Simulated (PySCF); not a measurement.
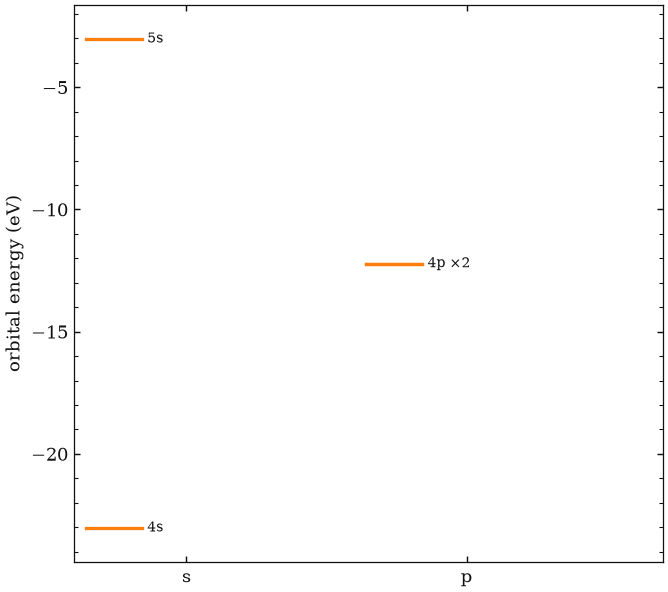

**Figure 1.** Orbital energies of the mean field, from the top down to −23.0 eV, by angular momentum, α spin at the left of each column and β at the right; ×n counts the orbitals under one label. Empty levels that the record names by l alone aren't drawn. The highest filled orbital is 5s α at −3.03 eV, the lowest empty one s β at −6.46 eV.

**Run report: Ge, atomic calculation**

System: Ge, configuration 1s2 2s2 2p6 3s2 3p6 3d10 4s1 4p2 5s1, multiplicity 5.
Method: unrestricted HF, aug-cc-pVDZ-PP with ECP10, scalar-relativistic core potential (PySCF).

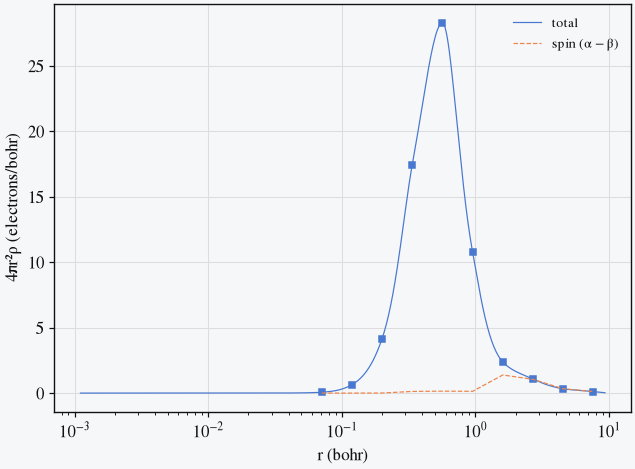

**Figure 2.** Spherically averaged radial density 4πr²ρ of the mean field (valence electrons alone, under a core potential) and its spin part; markers are the stored points, which are sparse, and the line is a monotone interpolation between them. The largest stored value is 28.3 electrons/bohr at r = 0.57 bohr. Root-mean-square radii of the shells: 3s 0.670, 3p 0.702, 3d 0.807, 4s 2.20, 4p 2.75, 5s 6.06 bohr.

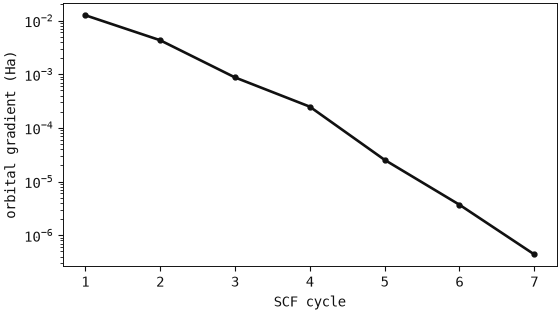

**Figure 3.** Convergence: orbital gradient against the SCF cycle. The residual falls at every step. It goes from 0.013 to 4.4×10⁻⁷ in 7 steps.

Input and output of the run follow.

The input:
```python
from pyscf import gto, scf, dft, mp, cc
mol = gto.M(atom="Ge 0 0 0", charge=0, spin=4, symmetry="D2h",
            basis="aug-cc-pVDZ-PP",
            ecp="aug-cc-pVDZ-PP")
mf = scf.UHF(mol)
mf.irrep_nelec = {'Ag': (5, 3), 'B1g': (1, 1), 'B2g': (1, 1), 'B3g': (1, 1), 'B1u': (2, 1), 'B2u': (2, 1), 'B3u': (1, 1)}
mf.kernel()
```

The script is an equivalent of what the driver set up; the driver started from orbitals of its own, so the log can be shorter than this script's would be, and it computed the properties (radii, ⟨L²⟩, response) afterwards. It held the occupations shell by shell, which the script's counts by irreducible representation don't always enforce.

Log (extracts):
```
damping factor = 0
level_shift factor = 0
DIIS = <class 'pyscf.scf.diis.CDIIS'>
diis_start_cycle = 1
diis_space = 10
diis_damp = 0
SCF conv_tol = 1e-09
SCF conv_tol_grad = None
number electrons alpha = 13  beta = 9
cycle= 1 E= -292.999302288271  delta_E= -0.00184  |g|= 0.0126  |ddm|= 0.0669
cycle= 2 E= -292.999489789499  delta_E= -0.000188  |g|= 0.00431  |ddm|= 0.027
cycle= 3 E= -292.999528374552  delta_E= -3.86e-05  |g|= 0.000874  |ddm|= 0.0218
cycle= 4 E= -292.999534812844  delta_E= -6.44e-06  |g|= 0.000249  |ddm|= 0.0137
cycle= 5 E= -292.999535338454  delta_E= -5.26e-07  |g|= 2.54e-05  |ddm|= 0.00493
cycle= 6 E= -292.999535340698  delta_E= -2.24e-09  |g|= 3.7e-06  |ddm|= 0.000297
cycle= 7 E= -292.999535340715  delta_E= -1.65e-11  |g|= 4.39e-07  |ddm|= 2.43e-05
converged SCF energy = -292.999535340715  <S^2> = 6.0013411  2S+1 = 5.0005364
```

Key numbers:

| quantity | value |
| --- | --- |
| outcome | converged |
| total energy (valence electrons, under a core potential) | −292.999535 hartree |
| ⟨S²⟩ | 6.001 |
| ⟨L²⟩ | 2.02 |
| SCF iterations | 7 |
| hardware | 1 CPU thread, shared host |

Remarks:

The driver held the occupations shell by shell, and empty p levels lie below the filled 5s. This is not the ground configuration of the species. Limits: unstable response matrix: no polarizability.
